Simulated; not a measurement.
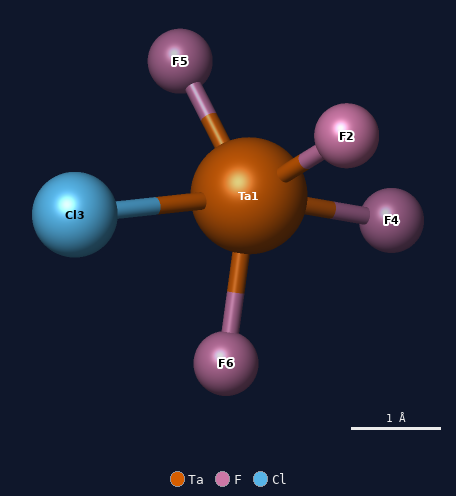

Fig. 1: The input geometry (ball-and-stick view, seen at a tilt; atoms are numbered from 1 in the order of the input). Sticks mark near contacts. Bond lengths as drawn: Cl–Ta 2.40 Å and F–Ta 1.83 to 1.93 Å.

## Molecular dynamics of TaClF$_{4}$ (part 1 of 2)

System: TaClF$_{4}$.
Method: RHF/def2-SVP.

It belongs to a series of runs on one base structure; here: dynamics from the last frame of an earlier run. Figures and captions count atoms from 1; the log counts them from 0 in places.

Input file
```yaml
crystal:
  periodic: [false, false, false]
  atoms:
    - { symbol: Ta, position_ang: [-0.284418, 0.370846, 0.03734] }
    - { symbol: F, position_ang: [1.423092, 0.613761, 0.644164] }
    - { symbol: Cl, position_ang: [-1.362986, 0.222738, 2.173593] }
    - { symbol: F, position_ang: [0.537532, 0.035081, -1.671552] }
    - { symbol: F, position_ang: [-0.936992, 2.104115, -0.062125] }
    - { symbol: F, position_ang: [-0.972009, -1.414841, -0.0459] }
basis:
  gaussian: { orbitals: def2-SVP }
hamiltonian:
  xc: hf
md:
  timestep: 2.0
  n_steps: 100
  ensemble: nve
  temperature: 500.0
  initial_velocities: maxwell_boltzmann
  seed: 452135
```

Launch command:
```bash
dft run input.yaml --threads 1 --pin off --max-ram 2048MiB --backend cpu --events-out ev --progress --plain --runs-dir out
```

What the program printed
```
Engine: dft, aarch64-unknown-linux-gnu
Functional definition: HF
  exchange = exact_x
  correlation = 0
1075 factors; integrals over basis functions are off by at most 2.1e-4 eV
mean field evaluation 1: about -24848.5863 eV, gradient 6.3e1 eV
mean field evaluation 2: about -24848.7348 eV, gradient 6.4e1 eV
mean field evaluation 4: about -24856.5429 eV, gradient 2.2e0 eV
mean field evaluation 8: about -24856.5969 eV, gradient 3.2e-1 eV
mean field -24856.59727295 eV, -913.4631013740 hartree, gradient 7.3e-6 eV, S^2 0.000000; 0 other end points of the search recorded, 0 dependent functions left out
the calculation of the forces begins
reference -24856.59727295 eV, -913.4631013740 hartree; 33, 33 occupied and 73, 73 virtual orbitals, 1075 factors
md step     0: t =     0.00 fs  T =   500.0 K  F+E_penalty+E_count = -24856.59727295 eV  E_kin = 0.258520 eV  conserved = -24856.33875295 eV  (42 SCF iters)
these checks for a lower state are left out or cut short: starts, cluster_reference, orbital_swaps, neighbouring_geometries, increment
1075 factors; integrals over basis functions are off by at most 2.0e-4 eV
mean field evaluation 16: about -24856.3279 eV, gradient 2.0e1 eV
mean field -24856.65343714 eV, -913.4651653701 hartree, gradient 1.8e-5 eV, S^2 0.000000; 0 other end points of the search recorded, 0 dependent functions left out
the calculation of the forces begins
reference -24856.65343714 eV, -913.4651653701 hartree; 33, 33 occupied and 73, 73 virtual orbitals, 1075 factors
md step     1: t =     2.00 fs  T =   607.5 K  F+E_penalty+E_count = -24856.65343714 eV  E_kin = 0.314081 eV  conserved = -24856.33935656 eV  (39 SCF iters)
[... from here on the SCF iterations and repeated set-up lines of each step are left out, up to the last step ...]
md step     2: t =     4.00 fs  T =   702.7 K  F+E_penalty+E_count = -24856.70317685 eV  E_kin = 0.363349 eV  conserved = -24856.33982769 eV  (39 SCF iters)
md step     3: t =     6.00 fs  T =   772.6 K  F+E_penalty+E_count = -24856.73951368 eV  E_kin = 0.399486 eV  conserved = -24856.34002790 eV  (39 SCF iters)
md step     4: t =     8.00 fs  T =   812.4 K  F+E_penalty+E_count = -24856.75988651 eV  E_kin = 0.420022 eV  conserved = -24856.33986484 eV  (39 SCF iters)
md step     5: t =    10.00 fs  T =   828.1 K  F+E_penalty+E_count = -24856.76749440 eV  E_kin = 0.428154 eV  conserved = -24856.33934074 eV  (39 SCF iters)
md step     6: t =    12.00 fs  T =   836.5 K  F+E_penalty+E_count = -24856.77108092 eV  E_kin = 0.432479 eV  conserved = -24856.33860204 eV  (38 SCF iters)
md step     7: t =    14.00 fs  T =   859.8 K  F+E_penalty+E_count = -24856.78248576 eV  E_kin = 0.444544 eV  conserved = -24856.33794145 eV  (39 SCF iters)
md step     8: t =    16.00 fs  T =   917.5 K  F+E_penalty+E_count = -24856.81206883 eV  E_kin = 0.474372 eV  conserved = -24856.33769711 eV  (39 SCF iters)
md step     9: t =    18.00 fs  T =  1016.5 K  F+E_penalty+E_count = -24856.86361159 eV  E_kin = 0.525547 eV  conserved = -24856.33806464 eV  (39 SCF iters)
md step    10: t =    20.00 fs  T =  1146.0 K  F+E_penalty+E_count = -24856.93147096 eV  E_kin = 0.592522 eV  conserved = -24856.33894940 eV  (39 SCF iters)
md step    11: t =    22.00 fs  T =  1280.5 K  F+E_penalty+E_count = -24857.00208051 eV  E_kin = 0.662083 eV  conserved = -24856.33999704 eV  (39 SCF iters)
md step    12: t =    24.00 fs  T =  1389.7 K  F+E_penalty+E_count = -24857.05930555 eV  E_kin = 0.718512 eV  conserved = -24856.34079368 eV  (39 SCF iters)
md step    13: t =    26.00 fs  T =  1449.9 K  F+E_penalty+E_count = -24857.09072821 eV  E_kin = 0.749649 eV  conserved = -24856.34107952 eV  (37 SCF iters)
md step    14: t =    28.00 fs  T =  1452.2 K  F+E_penalty+E_count = -24857.09169784 eV  E_kin = 0.750862 eV  conserved = -24856.34083540 eV  (39 SCF iters)
md step    15: t =    30.00 fs  T =  1403.3 K  F+E_penalty+E_count = -24857.06577605 eV  E_kin = 0.725546 eV  conserved = -24856.34022968 eV  (39 SCF iters)
md step    16: t =    32.00 fs  T =  1320.5 K  F+E_penalty+E_count = -24857.02227031 eV  E_kin = 0.682766 eV  conserved = -24856.33950392 eV  (39 SCF iters)
md step    17: t =    34.00 fs  T =  1225.6 K  F+E_penalty+E_count = -24856.97253436 eV  E_kin = 0.633659 eV  conserved = -24856.33887529 eV  (39 SCF iters)
md step    18: t =    36.00 fs  T =  1137.4 K  F+E_penalty+E_count = -24856.92654552 eV  E_kin = 0.588060 eV  conserved = -24856.33848599 eV  (39 SCF iters)
md step    19: t =    38.00 fs  T =  1068.0 K  F+E_penalty+E_count = -24856.89059886 eV  E_kin = 0.552206 eV  conserved = -24856.33839237 eV  (39 SCF iters)
md step    20: t =    40.00 fs  T =  1020.8 K  F+E_penalty+E_count = -24856.86638779 eV  E_kin = 0.527780 eV  conserved = -24856.33860806 eV  (39 SCF iters)
md step    21: t =    42.00 fs  T =   990.6 K  F+E_penalty+E_count = -24856.85118667 eV  E_kin = 0.512165 eV  conserved = -24856.33902164 eV  (66 SCF iters)
md step    22: t =    44.00 fs  T =   966.5 K  F+E_penalty+E_count = -24856.83917678 eV  E_kin = 0.499704 eV  conserved = -24856.33947244 eV  (39 SCF iters)
md step    23: t =    46.00 fs  T =   935.4 K  F+E_penalty+E_count = -24856.82349696 eV  E_kin = 0.483642 eV  conserved = -24856.33985497 eV  (39 SCF iters)
md step    24: t =    48.00 fs  T =   886.6 K  F+E_penalty+E_count = -24856.79841633 eV  E_kin = 0.458382 eV  conserved = -24856.34003401 eV  (39 SCF iters)
md step    25: t =    50.00 fs  T =   815.4 K  F+E_penalty+E_count = -24856.76152320 eV  E_kin = 0.421613 eV  conserved = -24856.33991062 eV  (39 SCF iters)
md step    26: t =    52.00 fs  T =   726.8 K  F+E_penalty+E_count = -24856.71525314 eV  E_kin = 0.375797 eV  conserved = -24856.33945626 eV  (39 SCF iters)
md step    27: t =    54.00 fs  T =   635.4 K  F+E_penalty+E_count = -24856.66725413 eV  E_kin = 0.328510 eV  conserved = -24856.33874406 eV  (38 SCF iters)
md step    28: t =    56.00 fs  T =   563.1 K  F+E_penalty+E_count = -24856.62912407 eV  E_kin = 0.291161 eV  conserved = -24856.33796281 eV  (39 SCF iters)
md step    29: t =    58.00 fs  T =   533.7 K  F+E_penalty+E_count = -24856.61335326 eV  E_kin = 0.275964 eV  conserved = -24856.33738924 eV  (39 SCF iters)
md step    30: t =    60.00 fs  T =   564.1 K  F+E_penalty+E_count = -24856.62897948 eV  E_kin = 0.291685 eV  conserved = -24856.33729439 eV  (38 SCF iters)
md step    31: t =    62.00 fs  T =   656.9 K  F+E_penalty+E_count = -24856.67743716 eV  E_kin = 0.339634 eV  conserved = -24856.33780364 eV  (39 SCF iters)
md step    32: t =    64.00 fs  T =   796.7 K  F+E_penalty+E_count = -24856.75071062 eV  E_kin = 0.411919 eV  conserved = -24856.33879165 eV  (39 SCF iters)
md step    33: t =    66.00 fs  T =   954.2 K  F+E_penalty+E_count = -24856.83329661 eV  E_kin = 0.493383 eV  conserved = -24856.33991337 eV  (39 SCF iters)
md step    34: t =    68.00 fs  T =  1096.1 K  F+E_penalty+E_count = -24856.90749381 eV  E_kin = 0.566724 eV  conserved = -24856.34076933 eV  (39 SCF iters)
md step    35: t =    70.00 fs  T =  1196.1 K  F+E_penalty+E_count = -24856.95952863 eV  E_kin = 0.618427 eV  conserved = -24856.34110170 eV  (39 SCF iters)
md step    36: t =    72.00 fs  T =  1243.1 K  F+E_penalty+E_count = -24856.98355137 eV  E_kin = 0.642735 eV  conserved = -24856.34081655 eV  (39 SCF iters)
md step    37: t =    74.00 fs  T =  1242.1 K  F+E_penalty+E_count = -24856.98245425 eV  E_kin = 0.642237 eV  conserved = -24856.34021682 eV  (39 SCF iters)
md step    38: t =    76.00 fs  T =  1209.9 K  F+E_penalty+E_count = -24856.96502700 eV  E_kin = 0.625542 eV  conserved = -24856.33948483 eV  (39 SCF iters)
md step    39: t =    78.00 fs  T =  1167.3 K  F+E_penalty+E_count = -24856.94240402 eV  E_kin = 0.603548 eV  conserved = -24856.33885626 eV  (39 SCF iters)
md step    40: t =    80.00 fs  T =  1133.0 K  F+E_penalty+E_count = -24856.92427829 eV  E_kin = 0.585783 eV  conserved = -24856.33849527 eV  (39 SCF iters)
md step    41: t =    82.00 fs  T =  1117.5 K  F+E_penalty+E_count = -24856.91624907 eV  E_kin = 0.577772 eV  conserved = -24856.33847740 eV  (39 SCF iters)
md step    42: t =    84.00 fs  T =  1121.3 K  F+E_penalty+E_count = -24856.91857193 eV  E_kin = 0.579782 eV  conserved = -24856.33879030 eV  (39 SCF iters)
md step    43: t =    86.00 fs  T =  1135.3 K  F+E_penalty+E_count = -24856.92633237 eV  E_kin = 0.586990 eV  conserved = -24856.33934224 eV  (39 SCF iters)
md step    44: t =    88.00 fs  T =  1142.9 K  F+E_penalty+E_count = -24856.93092057 eV  E_kin = 0.590946 eV  conserved = -24856.33997433 eV  (39 SCF iters)
md step    45: t =    90.00 fs  T =  1125.8 K  F+E_penalty+E_count = -24856.92257833 eV  E_kin = 0.582092 eV  conserved = -24856.34048621 eV  (39 SCF iters)
md step    46: t =    92.00 fs  T =  1069.3 K  F+E_penalty+E_count = -24856.89357430 eV  E_kin = 0.552892 eV  conserved = -24856.34068191 eV  (39 SCF iters)
md step    47: t =    94.00 fs  T =   968.6 K  F+E_penalty+E_count = -24856.84125134 eV  E_kin = 0.500817 eV  conserved = -24856.34043476 eV  (39 SCF iters)
md step    48: t =    96.00 fs  T =   832.0 K  F+E_penalty+E_count = -24856.76992486 eV  E_kin = 0.430173 eV  conserved = -24856.33975234 eV  (39 SCF iters)
md step    49: t =    98.00 fs  T =   680.5 K  F+E_penalty+E_count = -24856.69065661 eV  E_kin = 0.351851 eV  conserved = -24856.33880594 eV  (39 SCF iters)
md step    50: t =   100.00 fs  T =   542.7 K  F+E_penalty+E_count = -24856.61849418 eV  E_kin = 0.280600 eV  conserved = -24856.33789393 eV  (39 SCF iters)
md step    51: t =   102.00 fs  T =   445.7 K  F+E_penalty+E_count = -24856.56778373 eV  E_kin = 0.230448 eV  conserved = -24856.33733589 eV  (38 SCF iters)
md step    52: t =   104.00 fs  T =   405.9 K  F+E_penalty+E_count = -24856.54721382 eV  E_kin = 0.209880 eV  conserved = -24856.33733376 eV  (39 SCF iters)
md step    53: t =   106.00 fs  T =   423.3 K  F+E_penalty+E_count = -24856.55672023 eV  E_kin = 0.218852 eV  conserved = -24856.33786817 eV  (39 SCF iters)
md step    54: t =   108.00 fs  T =   481.8 K  F+E_penalty+E_count = -24856.58779901 eV  E_kin = 0.249099 eV  conserved = -24856.33869967 eV  (39 SCF iters)
md step    55: t =   110.00 fs  T =   556.4 K  F+E_penalty+E_count = -24856.62719048 eV  E_kin = 0.287705 eV  conserved = -24856.33948560 eV  (63 SCF iters)
md step    56: t =   112.00 fs  T =   623.2 K  F+E_penalty+E_count = -24856.66216872 eV  E_kin = 0.322225 eV  conserved = -24856.33994406 eV  (39 SCF iters)
md step    57: t =   114.00 fs  T =   667.3 K  F+E_penalty+E_count = -24856.68496943 eV  E_kin = 0.345006 eV  conserved = -24856.33996341 eV  (39 SCF iters)
md step    58: t =   116.00 fs  T =   686.7 K  F+E_penalty+E_count = -24856.69469587 eV  E_kin = 0.355058 eV  conserved = -24856.33963785 eV  (39 SCF iters)
md step    59: t =   118.00 fs  T =   691.0 K  F+E_penalty+E_count = -24856.69634179 eV  E_kin = 0.357260 eV  conserved = -24856.33908137 eV  (39 SCF iters)
md step    60: t =   120.00 fs  T =   695.9 K  F+E_penalty+E_count = -24856.69834139 eV  E_kin = 0.359817 eV  conserved = -24856.33852458 eV  (39 SCF iters)
md step    61: t =   122.00 fs  T =   717.9 K  F+E_penalty+E_count = -24856.70930236 eV  E_kin = 0.371165 eV  conserved = -24856.33813742 eV  (39 SCF iters)
md step    62: t =   124.00 fs  T =   768.4 K  F+E_penalty+E_count = -24856.73530448 eV  E_kin = 0.397274 eV  conserved = -24856.33803027 eV  (40 SCF iters)
md step    63: t =   126.00 fs  T =   850.7 K  F+E_penalty+E_count = -24856.77811559 eV  E_kin = 0.439837 eV  conserved = -24856.33827872 eV  (39 SCF iters)
md step    64: t =   128.00 fs  T =   958.4 K  F+E_penalty+E_count = -24856.83432383 eV  E_kin = 0.495528 eV  conserved = -24856.33879573 eV  (39 SCF iters)
md step    65: t =   130.00 fs  T =  1076.1 K  F+E_penalty+E_count = -24856.89589952 eV  E_kin = 0.556376 eV  conserved = -24856.33952369 eV  (39 SCF iters)
md step    66: t =   132.00 fs  T =  1182.1 K  F+E_penalty+E_count = -24856.95152510 eV  E_kin = 0.611213 eV  conserved = -24856.34031179 eV  (39 SCF iters)
md step    67: t =   134.00 fs  T =  1253.5 K  F+E_penalty+E_count = -24856.98905627 eV  E_kin = 0.648091 eV  conserved = -24856.34096563 eV  (39 SCF iters)
md step    68: t =   136.00 fs  T =  1271.3 K  F+E_penalty+E_count = -24856.99861304 eV  E_kin = 0.657327 eV  conserved = -24856.34128612 eV  (39 SCF iters)
md step    69: t =   138.00 fs  T =  1227.3 K  F+E_penalty+E_count = -24856.97567935 eV  E_kin = 0.634548 eV  conserved = -24856.34113126 eV  (39 SCF iters)
md step    70: t =   140.00 fs  T =  1127.1 K  F+E_penalty+E_count = -24856.92322722 eV  E_kin = 0.582738 eV  conserved = -24856.34048900 eV  (39 SCF iters)
md step    71: t =   142.00 fs  T =   990.8 K  F+E_penalty+E_count = -24856.85179899 eV  E_kin = 0.512282 eV  conserved = -24856.33951654 eV  (39 SCF iters)
md step    72: t =   144.00 fs  T =   848.0 K  F+E_penalty+E_count = -24856.77700060 eV  E_kin = 0.438449 eV  conserved = -24856.33855139 eV  (39 SCF iters)
md step    73: t =   146.00 fs  T =   728.7 K  F+E_penalty+E_count = -24856.71464934 eV  E_kin = 0.376743 eV  conserved = -24856.33790635 eV  (39 SCF iters)
md step    74: t =   148.00 fs  T =   653.2 K  F+E_penalty+E_count = -24856.67549904 eV  E_kin = 0.337718 eV  conserved = -24856.33778095 eV  (39 SCF iters)
md step    75: t =   150.00 fs  T =   625.7 K  F+E_penalty+E_count = -24856.66170419 eV  E_kin = 0.323488 eV  conserved = -24856.33821601 eV  (39 SCF iters)
md step    76: t =   152.00 fs  T =   633.6 K  F+E_penalty+E_count = -24856.66660288 eV  E_kin = 0.327621 eV  conserved = -24856.33898146 eV  (39 SCF iters)
md step    77: t =   154.00 fs  T =   654.7 K  F+E_penalty+E_count = -24856.67823612 eV  E_kin = 0.338506 eV  conserved = -24856.33972986 eV  (39 SCF iters)
md step    78: t =   156.00 fs  T =   666.3 K  F+E_penalty+E_count = -24856.68467096 eV  E_kin = 0.344505 eV  conserved = -24856.34016594 eV  (39 SCF iters)
md step    79: t =   158.00 fs  T =   654.6 K  F+E_penalty+E_count = -24856.67862606 eV  E_kin = 0.338466 eV  conserved = -24856.34016021 eV  (39 SCF iters)
md step    80: t =   160.00 fs  T =   618.7 K  F+E_penalty+E_count = -24856.65963595 eV  E_kin = 0.319876 eV  conserved = -24856.33975963 eV  (39 SCF iters)
md step    81: t =   162.00 fs  T =   569.3 K  F+E_penalty+E_count = -24856.63348310 eV  E_kin = 0.294357 eV  conserved = -24856.33912636 eV  (39 SCF iters)
md step    82: t =   164.00 fs  T =   524.7 K  F+E_penalty+E_count = -24856.60975298 eV  E_kin = 0.271291 eV  conserved = -24856.33846167 eV  (39 SCF iters)
md step    83: t =   166.00 fs  T =   504.3 K  F+E_penalty+E_count = -24856.59868236 eV  E_kin = 0.260734 eV  conserved = -24856.33794862 eV  (40 SCF iters)
md step    84: t =   168.00 fs  T =   523.2 K  F+E_penalty+E_count = -24856.60822109 eV  E_kin = 0.270498 eV  conserved = -24856.33772287 eV  (39 SCF iters)
md step    85: t =   170.00 fs  T =   587.9 K  F+E_penalty+E_count = -24856.64182174 eV  E_kin = 0.303961 eV  conserved = -24856.33786099 eV  (41 SCF iters)
md step    86: t =   172.00 fs  T =   694.0 K  F+E_penalty+E_count = -24856.69719425 eV  E_kin = 0.358821 eV  conserved = -24856.33837360 eV  (40 SCF iters)
md step    87: t =   174.00 fs  T =   825.8 K  F+E_penalty+E_count = -24856.76616794 eV  E_kin = 0.426973 eV  conserved = -24856.33919511 eV  (40 SCF iters)
md step    88: t =   176.00 fs  T =   958.6 K  F+E_penalty+E_count = -24856.83579221 eV  E_kin = 0.495649 eV  conserved = -24856.34014275 eV  (67 SCF iters)
md step    89: t =   178.00 fs  T =  1063.7 K  F+E_penalty+E_count = -24856.89095207 eV  E_kin = 0.549955 eV  conserved = -24856.34099692 eV  (39 SCF iters)
md step    90: t =   180.00 fs  T =  1115.4 K  F+E_penalty+E_count = -24856.91816375 eV  E_kin = 0.576688 eV  conserved = -24856.34147593 eV  (39 SCF iters)
md step    91: t =   182.00 fs  T =  1100.1 K  F+E_penalty+E_count = -24856.91013805 eV  E_kin = 0.568782 eV  conserved = -24856.34135594 eV  (39 SCF iters)
```

The run behind this (6 atoms in its input) needed 5 min of wall time on one thread of Arm Neoverse V1, with a peak memory of 0.22 GiB. The host was shared, and the program was a development build.
